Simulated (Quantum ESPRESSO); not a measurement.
# Near-edge structure at the Y L₃ edge of YAu (Pm-3m), part 2 of 3

Aim: the near-edge shape at the Y L₃ edge of YAu (Pm-3m), and what the core hole does to it.

Quantum ESPRESSO 7.5; X-ray absorption near-edge structure, plane-wave PAW LDA, one-electron final states by a Lanczos continued fraction.

So far. Step 2 (The field without a hole): The mesh shows no gap, so the system is treated as a metal and the core electron is put at the Fermi level (neutral cell). Step 3 (Spectrum without a core hole, Y atom 2): Main maxima below 30 eV (height): 3.5 eV (1.15), 11.2 eV (1.14), 19.0 eV (1.18) and 27.5 eV (1.18). At an L edge the dipole rule selects empty d (and weakly s) states on the absorber, and this run shows no strong white line at the onset.

## 5. The atom with a core hole

Level of this step: all-electron atom with a core hole and its PAW potential, LDA, scalar-relativistic (Quantum ESPRESSO).

The frozen core must hold the hole, so the absorber gets a data set of its own.

File Y.lda-spn-kjpaw-2pch.ld1.in:

```
&input
   title='Y', zed=39., rel=1, iswitch=3, dft='PZ',
   config='1s2 2s2 2p5 3s2 3p6 3d10 4s2 4p6 5s2 5p0 4d2'
/
&inputp
   file_pseudopw='Y.lda-spn-kjpaw-2pch.UPF', author='',
   lpaw=.true.,
   pseudotype=3,
   lloc=-1,
   rcloc=1.6,
   which_augfun='PSQ',
   rmatch_augfun_nc=.true.,
   nlcc=.true.,
   new_core_ps=.true.,
   rcore=1.2,
   tm=.true.,
   zval=12,
   lgipaw_reconstruction=.true., use_paw_as_gipaw=.true.
/
6
4S  1  0  2.00  0.00  1.08  1.40  0.0
5S  2  0  2.00  0.00  1.08  1.40  0.0
4P  2  1  6.00  0.00  1.17  1.60  0.0
5P  3  1  0.00  0.00  1.17  1.60  0.0
4D  3  2  2.00  0.00  1.08  1.80  0.0
4D  3  2  0.00  0.50  1.08  1.80  0.0
```

Started as:

```sh
$ ld1.x < Y.lda-spn-kjpaw-2pch.ld1.in > Y.lda-spn-kjpaw-2pch.ld1.out
```

What it wrote:

```text
     [... banner and references ...]
PAW data will be used for GIPAW calculation
     --------------------------- All-electron run ----------------------------

     Y
     scalar relativistic calculation

     atomic number is 39.00
     dft =PZ   lsd =0 sic =0 latt =0  beta=0.20 tr2=1.0E-14
     Exchange-correlation= PZ
                           (   1   1   0   0   0   0   0)
     mesh =1223 r(mesh) = 100.62879 a.u. xmin = -7.00 dx = 0.01250
     1 Ry =  13.60569312 eV, c = 137.03599908

     n l     nl                  e(Ry)          e(Ha)          e(eV)
     1 0     1S 1( 2.00)     -1248.0825      -624.0413    -16981.0280
     2 0     2S 1( 2.00)      -175.5215       -87.7608     -2388.0921
     2 1     2P 1( 5.00)      -157.7862       -78.8931     -2146.7910
[...]
3 2     3D 1(10.00)       -13.0458        -6.5229      -177.4968
[...]
final scf error:  1.2E-16 reached in  37 iterations

     Etot =   -6608.643054 Ry,   -3304.321527 Ha,  -89915.169350 eV

     Ekin =    6785.697014 Ry,    3392.848507 Ha,   92324.111202 eV
     Encl =  -15880.167733 Ry,   -7940.083866 Ha, -216060.688915 eV
     Eh   =    2689.659456 Ry,    1344.829728 Ha,   36594.681158 eV
     Exc  =    -203.831791 Ry,    -101.915895 Ha,   -2773.272796 eV

     normalization and overlap integrals

     s(1S/1S) =  1.000000  <r> =   0.0381  <r2> =    0.0020  r(max) =   0.0247
     s(1S/2S) = -0.007730
     s(1S/3S) = -0.003100
     s(1S/4S) = -0.001233
[...]
s(2S/2S) =  1.000000  <r> =   0.1663  <r2> =    0.0326  r(max) =   0.1404
[...]
s(2P/2P) =  1.000000  <r> =   0.1444  <r2> =    0.0255  r(max) =   0.1121
     s(2P/3P) = -0.001534
     s(2P/4P) = -0.000532
     s(2P/5P) = -0.000128
[...]
Encl =  -15880.167733 Ry,   -7940.083866 Ha, -216060.688915 eV
     Eh   =    2689.659456 Ry,    1344.829728 Ha,   36594.681158 eV
     Exc  =    -203.831791 Ry,    -101.915895 Ha,   -2773.272796 eV

     normalization and overlap integrals

[...]
s(3S/5S) = -0.000138
[...]
s(3P/5P) = -0.000088
     s(3D/3D) =  1.000000  <r> =   0.4522  <r2> =    0.2472  r(max) =   0.3452
     s(3D/4D) = -0.000185
     s(4S/4S) =  1.000000  <r> =   1.2279  <r2> =    1.7121  r(max) =   1.0903
     s(4S/5S) = -0.000075
     s(4P/4P) =  1.000000  <r> =   1.3796  <r2> =    2.1884  r(max) =   1.1900
     s(4P/5P) = -0.000046
     s(5S/5S) =  1.000000  <r> =   3.7456  <r2> =   16.0243  r(max) =   3.1548
     s(5P/5P) =  1.000000  <r> =   5.0986  <r2> =   30.1360  r(max) =   4.1534
     s(4D/4D) =  1.000000  <r> =   2.2513  <r2> =    6.3292  r(max) =   1.5864

     ------------------------ End of All-electron run ------------------------

     ---------------------- Testing the pseudopotential ----------------------

     Y
     scalar relativistic calculation

     atomic number is 39.00   valence charge is 12.00
     dft = SLA  PZ   NOGX NOGC   lsd =0 sic =0 latt =0  beta=0.20 tr2=1.0E-14
     mesh =1223 r(mesh) = 100.62879 xmin = -7.00 dx = 0.01250

     n l     nl             e AE (Ry)        e PS (Ry)    De AE-PS (Ry)
[...]
3 1     5P   1( 0.00)       -0.11376       -0.11375       -0.00000
     3 2     4D   1( 2.00)       -0.29411       -0.29410       -0.00001

     eps = 1.1E-16  iter =  6

     Etot =   -6608.643054 Ry,   -3304.321527 Ha,  -89915.169350 eV
     Etotps =  -282.145005 Ry,    -141.072502 Ha,   -3838.778348 eV

     Ekin =     136.506926 Ry,      68.253463 Ha,    1857.271349 eV
     Encl =    -288.438366 Ry,    -144.219183 Ha,   -3924.403896 eV
     Ehrt =      73.618399 Ry,      36.809199 Ha,    1001.629343 eV
     Ecxc =    -203.831964 Ry,    -101.915982 Ha,   -2773.275144 eV
     (Ecc =      -4.782890 Ry,      -2.391445 Ha,     -65.074540 eV)

     ---------------------- End of pseudopotential test ----------------------
```

Wall time 0.94 s (1 MPI rank of Intel Xeon Platinum 8488C (Sapphire Rapids), shared host); peak memory 0.13 GiB.

## 6. Supercell with XCH, Y atom 2

The holes are 6.2 Å apart. The excited electron is kept in the cell, where it fills the lowest empty states and screens the hole.

File scf.in:

```
&control
   calculation='scf', prefix='x', pseudo_dir='../pp', outdir='tmp', tprnfor=.true.
/
&system
   ibrav=0, nat=8, ntyp=3, nbnd=55
   ecutwfc=41, ecutrho=420
   occupations='smearing', smearing='mv', degauss=0.015
/
&electrons
   conv_thr=8.0e-08, electron_maxstep=120
   mixing_beta=0.5
/
ATOMIC_SPECIES
Au 1.0 Au.lda-n-kjpaw.UPF
Y0 1.0 Y.lda-spn-kjpaw-2pch.UPF
Y 1.0 Y.lda-spn-kjpaw.UPF
CELL_PARAMETERS angstrom
  3.55900000 3.55900000 3.55900000
  -3.55900000 3.55900000 -3.55900000
  -3.55900000 -3.55900000 3.55900000
ATOMIC_POSITIONS crystal
Au   0.00000000 0.00000000 0.00000000
Au   0.00000000 0.50000000 0.50000000
Au   0.50000000 0.00000000 0.50000000
Au   0.50000000 0.50000000 0.00000000
Y0   0.50000000 0.00000000 0.00000000
Y    0.50000000 0.50000000 0.50000000
Y    0.00000000 0.00000000 0.50000000
Y    0.00000000 0.50000000 0.00000000
K_POINTS automatic
5 5 5 0 0 0
```

Started as:

```sh
$ OMP_NUM_THREADS=1 mpirun --oversubscribe --bind-to none -np 4 pw.x -nk 4 -in scf.in > scf.out
```

What it wrote:

```text
     [... banner and references ...]
[banner, memory and clock lines left out]
using ibrav=0 with symmetry is DISCOURAGED, use correct ibrav instead

     G-vector sticks info

     bravais-lattice index     =            0
     lattice parameter (alat)  =      11.6490  a.u.
     unit-cell volume          =    1216.8598 (a.u.)^3
     number of atoms/cell      =            8
     number of atomic types    =            3
     number of electrons       =        89.00
     number of Kohn-Sham states=           55
     kinetic-energy cutoff     =      41.0000  Ry
     charge density cutoff     =     420.0000  Ry
     scf convergence threshold =      8.0E-08
     mixing beta               =       0.5000
     number of iterations used =            8  plain     mixing
     Exchange-correlation= SLA  PZ   NOGX NOGC
                           (   1   1   0   0   0   0   0)

     celldm(1)=  11.648969  celldm(2)=   0.000000  celldm(3)=   0.000000
     celldm(4)=   0.000000  celldm(5)=   0.000000  celldm(6)=   0.000000

     crystal axes: (cart. coord. in units of alat)
               a(1) = (   0.577350   0.577350   0.577350 )
               a(2) = (  -0.577350   0.577350  -0.577350 )
               a(3) = (  -0.577350  -0.577350   0.577350 )

     reciprocal axes: (cart. coord. in units 2 pi/alat)
               b(1) = ( -0.000000  0.866025  0.866025 )
               b(2) = ( -0.866025  0.866025  0.000000 )
               b(3) = ( -0.866025 -0.000000  0.866025 )

     PseudoPot. #1 for Au:     Pseudo is Projector augmented-wave + core cor, Zval = 11.0

     ../pp/Y.lda-spn-kjpaw-2pch.UPF
     Pseudo is Projector augmented-wave + core cor, Zval = 12.0
[...]
ethr =  2.58E-10,  avg # of iterations =  2.0

     End of self-consistent calculation

          k =-0.0000 0.0000 0.0000 (  5425 PWs)   bands (ev):

   -34.8231 -29.7463 -29.7086 -29.7086 -13.8136 -13.8136 -13.8136  -9.9724
    -9.9724  -9.9724  -9.7343  -9.7343  -9.7343  -9.6336  -9.6336  -9.6336
     5.5602   7.2829   7.2829   7.2829   7.4437   7.4437   7.4654   7.5382
     7.5382   8.1887   8.1887   8.1887   8.1946   8.1946   8.1946   8.7487
     8.7487   8.7487   9.4707   9.4707   9.4707  10.3587  10.3587  10.3587
    13.2910  13.2910  13.2910  13.3945  13.3945  13.3945  13.5998  13.5998
    14.2919  14.2919  14.5425  15.7607  15.7607  15.7607  16.9217

     [... bands of 9 further k-points ...]

     the Fermi energy is    13.1099 ev

!    total energy              =   -4124.95400680 Ry
     total all-electron energy =   -178911.392015 Ry
     estimated scf accuracy    <       0.00000003 Ry
     smearing contrib. (-TS)   =       0.00146880 Ry
     internal energy E=F+TS    =   -4124.95547560 Ry

     The total energy is F=E-TS. E is the sum of the following terms:
     one-electron contribution =     -20.09276825 Ry
     hartree contribution      =      83.33341428 Ry
     xc contribution           =    -197.81253843 Ry
     ewald contribution        =    -535.96637041 Ry
     one-center paw contrib.   =   -3454.41721280 Ry

     convergence has been achieved in  12 iterations

     Forces acting on atoms (cartesian axes, Ry/au):

     atom    1 type  1   force =    -0.00000000   -0.00000000    0.00000000
     atom    2 type  1   force =     0.00000000   -0.00000000    0.00000000
     atom    3 type  1   force =     0.00000000    0.00000000    0.00000000
[...]
atom    7 type  3   force =    -0.00000000   -0.00000000    0.00000000
     atom    8 type  3   force =    -0.00000000    0.00000000    0.00000000

     Total force =     0.000000     Total SCF correction =     0.000000

     XML data file, charge density, pseudopotentials, collected wavefunctions
```

Wall time 36 s (4 MPI ranks); peak memory 0.29 GiB.

Energy with the hole: -2434213.496 eV, cores included.

## 7. Spectrum with XCH, Y atom 2

The Lanczos recursion gives the spectrum without computing empty bands; each polarisation needs a run of its own on the full k mesh. xe0 is set between filled and empty states, and states below it are cut, here at the Fermi level, which holds the excited electron. The file of filecore holds the core orbital, taken from the hole-free data set.

File xspectra.in:

```
&input_xspectra
   calculation='xanes_dipole', edge='L3'
   prefix='x', outdir='tmp', xiabs=2, xe0=13.1099
   xonly_plot=.false., x_save_file='xanes.sav'
   xniter=3000, xcheck_conv=20, xerror=0.005
   xcoordcrys=.false., xepsilon(1)=1, xepsilon(2)=0, xepsilon(3)=0
/
&plot
   xnepoint=413, xemin=-10, xemax=45, terminator=.true., cut_occ_states=.true.
   xgamma=0.4
/
&pseudos
   filecore='../Y.wfc'
/
&cut_occ
   cut_desmooth=0.1, cut_stepl=0.05, cut_stepu=0.05, cut_ierror=1e-5
/
5 5 5 0 0 0
```

Started as:

```sh
$ OMP_NUM_THREADS=1 mpirun --oversubscribe --bind-to none -np 4 xspectra.x -nk 4 -in xspectra.in > xspectra.out
```

What it wrote:

```text
     [... banner and references ...]
Reading input_file

     calculation: xanes_dipole

     xepsilon  [cartesian coordinates]:   1.000000   0.000000   0.000000

     xonly_plot: FALSE
        => complete calculation: Lanczos + spectrum plot

     filecore (core-wavefunction file): ../Y.wfc

     main plot parameters:
        cut_occ_states: TRUE
        gamma_mode:  constant
        -> using xgamma [eV]:  0.40
        xemin [eV]: -10.00
        xemax [eV]:  45.00
        xnepoint:  413
        xe0 [eV]:  13.109900 (energy zero read in input file)

     WARNING: variable ef_r is obsolete

                      Reading SCF save directory: x.save

     tmp/x.save/

     Exchange-correlation= PZ
                           (   1   1   0   0   0   0   0)

     G-vector sticks info

                           Getting the Fermi energy

     From SCF save directory:
        ehomo [eV]:   13.4716 (highest occupied level)
        elumo [eV]:   13.4753 (lowest occupied level)
        ef    [eV]:   13.4716

     -> ef (in eV) will be written in x_save_file

                           Energy zero of the spectrum

     -> ef will NOT be used as energy zero of the spectrum
       (because xe0 read in input file)

     G-vector sticks info

     bravais-lattice index     =            0
     lattice parameter (alat)  =      11.6490  a.u.
     unit-cell volume          =    1216.8598 (a.u.)^3
     number of atoms/cell      =            8
     number of atomic types    =            3
     number of electrons       =        89.00
     number of Kohn-Sham states=           55
     kinetic-energy cutoff     =      41.0000  Ry
     charge density cutoff     =     420.0000  Ry
     Exchange-correlation= PZ
                           (   1   1   0   0   0   0   0)

     celldm(1)=  11.648969  celldm(2)=   0.000000  celldm(3)=   0.000000
     celldm(4)=   0.000000  celldm(5)=   0.000000  celldm(6)=   0.000000

     crystal axes: (cart. coord. in units of alat)
               a(1) = (   0.577350   0.577350   0.577350 )
               a(2) = (  -0.577350   0.577350  -0.577350 )
               a(3) = (  -0.577350  -0.577350   0.577350 )

     reciprocal axes: (cart. coord. in units 2 pi/alat)
               b(1) = ( -0.000000  0.866025  0.866025 )
               b(2) = ( -0.866025  0.866025  0.000000 )
               b(3) = ( -0.866025 -0.000000  0.866025 )

     PseudoPot. #1 for Au:     Pseudo is Projector augmented-wave + core cor, Zval = 11.0

     ../pp/Y.lda-spn-kjpaw-2pch.UPF
     Pseudo is Projector augmented-wave + core cor, Zval = 12.0
     Shape of augmentation charge: PSQ
     Using radial grid of 1223 points,  6 beta functions with:
                l(1) =   0
                l(2) =   0
                l(3) =   1
                l(4) =   1
                l(5) =   2
[...]
Q(r) pseudized with 0 coefficients

     ../pp/Y.lda-spn-kjpaw.UPF
     Pseudo is Projector augmented-wave + core cor, Zval = 11.0
     Shape of augmentation charge: PSQ
     Using radial grid of 1223 points,  6 beta functions with:
[...]
l(4) =   1
                l(5) =   2
                l(6) =   2
     Q(r) pseudized with 0 coefficients

     atomic species   valence    mass     pseudopotential
     Au               11.00     1.00000     Au( 1.00)
     Y0               12.00     1.00000     Y ( 1.00)
     Y                11.00     1.00000     Y ( 1.00)

     48 Sym. Ops., with inversion, found

   Cartesian axes

     site n.     atom                  positions (alat units)
         1        Au     tau(   1) = (   0.0000000   0.0000000   0.0000000  )
         2        Au     tau(   2) = (  -0.5773503   0.0000000   0.0000000  )
         3        Au     tau(   3) = (   0.0000000   0.0000000   0.5773503  )
         4        Au     tau(   4) = (   0.0000000   0.5773503   0.0000000  )
         5        Y0     tau(   5) = (   0.2886751   0.2886751   0.2886751  )
         6        Y      tau(   6) = (  -0.2886751   0.2886751   0.2886751  )
         7        Y      tau(   7) = (  -0.2886751  -0.2886751   0.2886751  )
         8        Y      tau(   8) = (  -0.2886751   0.2886751  -0.2886751  )

     number of k points=   125  Marzari-Vanderbilt smearing, width (Ry)=  0.0150

     Number of k-points >= 100: set verbosity='high' to print them.

     Dense  grid:   176659 G-vectors     FFT dimensions: (  80,  80,  80)

     Smooth grid:    43227 G-vectors     FFT dimensions: (  48,  48,  48)

     The potential is recalculated from file :
     tmp/x.save/charge-density

     Starting wfcs are   88 atomic wfcs
     Checking if some PAW data can be deallocated...

               Reading core wavefunction file for the absorbing atom

     ../Y.wfc successfully read

                              Attributing the PAW radii
                     for the absorbing atom [units: Bohr radius]

        PAW proj 1: r_paw(l= 0)= 2.10  (1.5*r_cut)
        PAW proj 2: r_paw(l= 0)= 2.10  (1.5*r_cut)
        PAW proj 3: r_paw(l= 1)= 2.40  (1.5*r_cut)
        PAW proj 4: r_paw(l= 1)= 2.40  (1.5*r_cut)
        PAW proj 5: r_paw(l= 2)= 2.70  (1.5*r_cut)
        PAW proj 6: r_paw(l= 2)= 2.70  (1.5*r_cut)

        NB: The calculation will not necessary use all these r_paw values.
            - For a edge in the electric-dipole approximation,
              only the r_paw(l=1) values are used.
            - For a K edge in the electric-quadrupole approximation,
              only the r_paw(l=2) values are used.

            - For a L2 or L3 edge in the electric-quadrupole approximation,

              all projectors (s, p and d) are used.

                          Starting XANES calculation
                     in the electric dipole approximation
     Method of calculation based on the Lanczos recursion algorithm
        - STEP 1: Construction of a kpoint-dependent Lanczos basis,
          in which the Hamiltonian is tridiagonal (each 'iter'
          corresponds to the calculation of one more Lanczos vector)
        - STEP 2: Calculation of the cross-section as a continued fraction
          averaged over the k-points.

     ... Begin STEP 1 ...

        Radial transition matrix element(s) used in the calculation of the
        initial vector of the Lanczos basis (|tilde{phi}_abs> normalized)
l =  2    Radial matrix element proj. ( 1)=    0.02889804
l =  2    Radial matrix element proj. ( 2)=    0.03610966
l =  0    Radial matrix element proj. ( 1)=    0.00964807
l =  0    Radial matrix element proj. ( 2)=    0.01098849
NB: the    32 k-point are not all listed below because npool=  4

               Lanczos Number                 1  of            4

        |-------------------------------------------------------------
        ! k-point #     1:  (-0.0000,  0.0000,  0.0000),  0.0160,   1
        |-------------------------------------------------------------
        |   Norm of the initial Lanczos vector: 0.25804346E-01
        |   Estimated error at iter     20:   1.00822531
        |   Estimated error at iter     40:   0.46787199
        |   Estimated error at iter     60:   0.39770227
        |   Estimated error at iter     80:   0.27775500
        |   Estimated error at iter    100:   0.18246619
[...]
!   => CONVERGED at iter    240 with error=  0.00354250
        |-------------------------------------------------------------
        ! k-point #     2:  (-0.1732, -0.0000,  0.1732),  0.0160,   1
        |-------------------------------------------------------------
        |   Norm of the initial Lanczos vector: 0.25800812E-01
[...]
|   Estimated error at iter    380:   0.01289151
        |   Estimated error at iter    400:   0.01325081
        |   Estimated error at iter    420:   0.01023398
        !   => CONVERGED at iter    440 with error=  0.00294799
        |-------------------------------------------------------------
     [... 125 further k-points ...]
        ! k-point #    32:  (-0.3464,  0.3464,  0.3464),  0.0160,   1
        |-------------------------------------------------------------
        |   Norm of the initial Lanczos vector: 0.25802560E-01

     Results of STEP 1 successfully written in x_save_file
     x_save_file name:
     ->  xanes.sav
     x_save_file version:  2

     ... End STEP 1 ...

     ... Begin STEP 2 ...

     The spectrum is calculated using the following parameters:
        xe0 [eV]:   13.1099
        the occupied states are elimintate from the spectrum
        xemin [eV]: -10.00
        xemax [eV]:  45.00
        xnepoint:  413
        constant broadening parameter [eV]:    0.400
        Core level energy [eV]:  -2080.
         (from electron binding energy of neutral atoms in X-ray data booklet)

     Cross-section successfully written in xanes.dat

     ... End STEP 2 ...

                                END JOB XSpectra
```

Elapsed: 3.7 min, on 4 MPI ranks; peak memory 0.24 GiB; 15 min of CPU time.

The Y L₃ spectrum, Y atom 2, excited-electron core hole (neutral cell) (energy from the energy zero of the input (xe0, at the border of filled and empty states); intensity scaled to a mean of 1 over the first 20 eV; folded afterwards to Lorentzian half width 0.75 eV up to 4 eV, rising linearly to 1.75 eV at 25 eV; the points at xe0, where the cut of filled states can leave a spike, are interpolated):

| E (eV) | intensity |
| --- | --- |
| -2.0 | 0.15 |
| -0.5 | 0.42 |
| 1.0 | 0.89 |
| 2.5 | 1.01 |
| 4.0 | 0.94 |
| 5.5 | 0.79 |
| 7.0 | 0.78 |
| 8.5 | 0.87 |
| 10.0 | 1.00 |
| 11.5 | 1.15 |
| 13.0 | 1.08 |
| 14.5 | 1.07 |
| 16.0 | 1.14 |
| 17.5 | 1.16 |
| 19.0 | 1.20 |
| 20.5 | 1.17 |
| 22.0 | 1.15 |
| 23.5 | 1.11 |
| 25.0 | 1.10 |
| 26.5 | 1.19 |
| 28.0 | 1.19 |
| 29.5 | 1.19 |
| 31.0 | 1.19 |

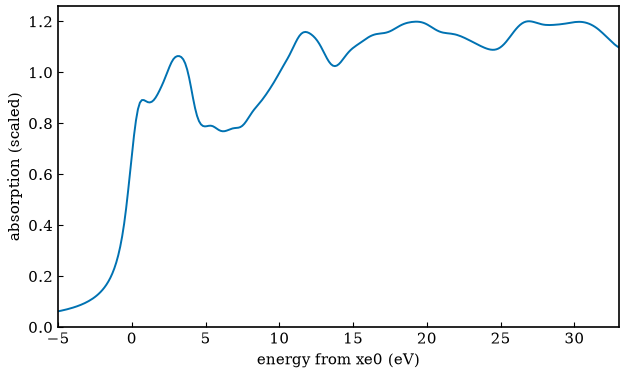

The Y L₃ edge, Y atom 2, excited-electron core hole (neutral cell): main maxima at 11.8, 19.2 and 27.0 eV.

Main maxima below 30 eV (height): 3.2 eV (1.06), 11.8 eV (1.16), 19.2 eV (1.20) and 27.0 eV (1.20). 

(Part 2 of 3 ends here.)

[Banner, clock and machine lines of the logs are left out without a mark of their own.]

[Logs are printed without paths, hosts, clocks, repeated set-up lines and the standing remarks that a program may print on its own settings, such as how far it seeks lower states.]

[Hosts, paths, dates, database ids (printed as entryN), source tags and the programs' standing remarks are cut or masked in the printed files.]

[Lists of maxima count a maximum above −3 eV only where it reaches 4 % of the highest in the window and stands out from its surroundings by 2 % of it (1.5 % where it reaches 55 %); shoulders and weaker maxima are passed over, and of the rest the first, up to two pre-edge ones and the few strongest are named.]
